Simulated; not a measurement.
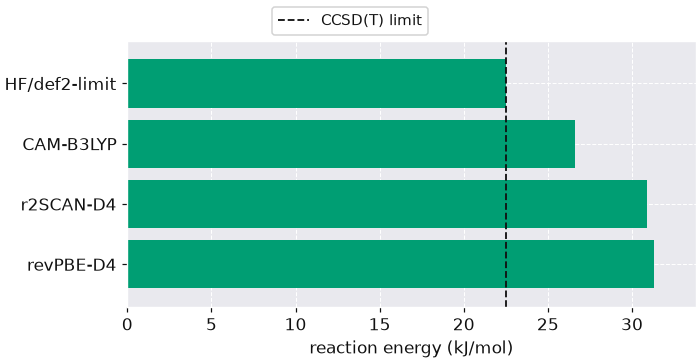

Electronic reaction energy of CH₄Cl₂SSi (S[SiH](Cl)CCl) + SnH₄ ([SnH4]) → SiH₃SCl (S[SiH2]Cl) + CH₅ClSn (Cl[CH2][SnH3]) (SMILES in brackets) at several levels (functionals in def2-TZVPP unless a basis is named), isolated molecules at PBE0-D4 triple-zeta geometries, minima by their frequencies, no zero-point or thermal terms. The line is frozen-core CCSD(T) at the basis limit (MP2 extrapolated from triple and quadruple zeta, plus CCSD(T) less MP2 in a smaller set). No dispersion term is added to CAM-B3LYP. Core potentials past Kr.

What do zero-point energy and temperature add?

Answer. Zero-point change 3.9 kJ/mol; at 298.15 K and 1 bar the CCSD(T) limit plus thermal terms gives an enthalpy of reaction of 25.1 and a free energy of 16.1 kJ/mol (harmonic PBE0-D4 modes, ideal gas).

Give the values.

Answer.
```
        level  kJ/mol  less CCSD(T) limit
HF/def2-limit    22.5                 0.0
    CAM-B3LYP    26.6                 4.1
    r2SCAN-D4    30.9                 8.4
    revPBE-D4    31.3                 8.8
CCSD(T) limit    22.5                 0.0
```

Known limits of this run: outer-core shells are correlated without core-valence functions, which makes the correlated values less sure; spin-orbit coupling is left out, and with Sn it can shift these values; one conformer of each flexible molecule.
